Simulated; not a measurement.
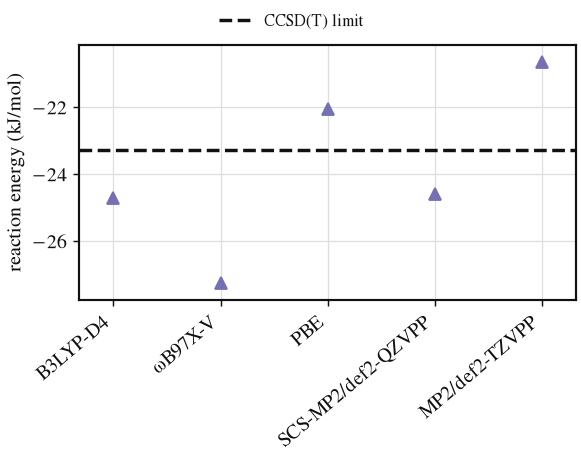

Electronic reaction energy of SnH₂SCl₂ ([SH][SnH]([Cl])[Cl]) + HCl (Cl) → SnHCl₃ ([Cl][SnH]([Cl])[Cl]) + H₂S (S) (SMILES in brackets) at several levels (functionals in def2-TZVPP unless a basis is named), isolated molecules at PBE0-D4 triple-zeta geometries, minima by their frequencies, no zero-point or thermal terms. The line is frozen-core CCSD(T) at the basis limit (MP2 extrapolated from triple and quadruple zeta, plus CCSD(T) less MP2 in a smaller set). No dispersion term is added to PBE. The distance of SCS-MP2/def2-QZVPP and MP2/def2-TZVPP to the limit includes basis error. Core potentials past Kr.

Question: What do zero-point energy and temperature add?

Answer: Zero-point change 1.6 kJ/mol; at 298.15 K and 1 bar the CCSD(T) limit plus thermal terms gives an enthalpy of reaction of −23.0 and a free energy of −19.0 kJ/mol (harmonic PBE0-D4 modes, ideal gas).

Question: Which level comes closest to the line (CCSD(T) limit), and which misses most?

Answer: Closest PBE (−22.1 kJ/mol), against −23.3 kJ/mol; farthest ωB97X-V (−27.3 kJ/mol).

Known limits of this run: outer-core shells are correlated without core-valence functions, which makes the correlated values less sure; spin-orbit coupling is left out, and with Sn it can shift these values.
